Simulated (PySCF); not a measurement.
| atom | x (Å) | y (Å) | z (Å) |
| --- | --- | --- | --- |
| N | 4.2938 | -1.5669 | 0.4350 |
| C | 3.6785 | -0.5995 | 0.4356 |
| Si | 2.6345 | 0.9476 | 0.3976 |
| Si | 0.7580 | 0.5429 | -0.8988 |
| C | -0.7169 | 0.0021 | 0.1767 |
| C | -1.9663 | -0.3225 | -0.6595 |
| C | -3.1293 | -0.7405 | 0.1252 |
| N | -3.2686 | -0.8597 | 1.3482 |
| H | 2.3999 | 1.2352 | 1.8182 |
| H | 3.5603 | 1.9589 | -0.1247 |
| H | 0.3557 | 1.7530 | -1.6353 |
| H | 0.9876 | -0.5007 | -1.9088 |
| H | -0.4589 | -0.8810 | 0.7642 |
| H | -0.9764 | 0.7821 | 0.8952 |
| H | -2.2634 | 0.5508 | -1.2475 |
| H | -1.7433 | -1.1239 | -1.3695 |
| H | -4.1525 | -1.1660 | 1.7372 |

Geometry: GFN2-xTB.

Level of theory: PySCF, UKS B3LYP, pcH-1 on C H N Si, non-relativistic, mean-field spin-orbit, GIAO.

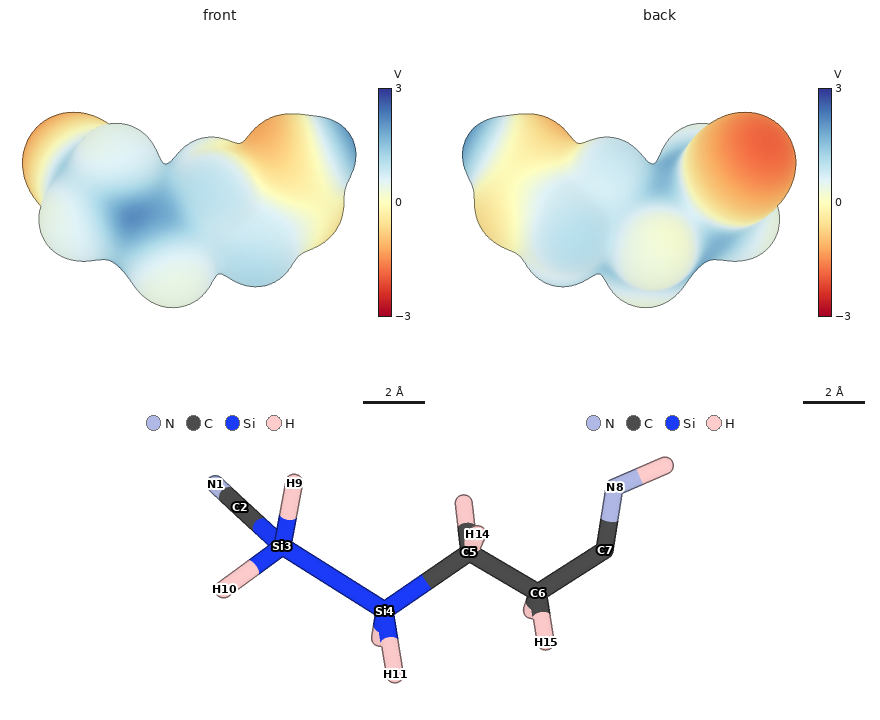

C4H9N2Si2 (SMILES [H]/N=[C]/CC[SiH2][SiH2]C#N) (doublet). The electrostatic potential painted on the density surface at 0.002 e/bohr³, seen from the front and from behind; red is negative and blue positive. The bare structure is drawn below in the same view.

Describe the electrostatic potential map.

Answer. The most negative region (about −1.8 V) lies over N1, the most positive (about +2.0 V) over Si3 and H17. N1 is a likely acceptor of a hydrogen bond.

Run time: the PySCF run behind this (17 atoms in its input) took 2.1 min of wall time on one thread of Arm Neoverse V1, with a peak memory of 1.1 GiB. The host was shared with other jobs, which can slow a run.
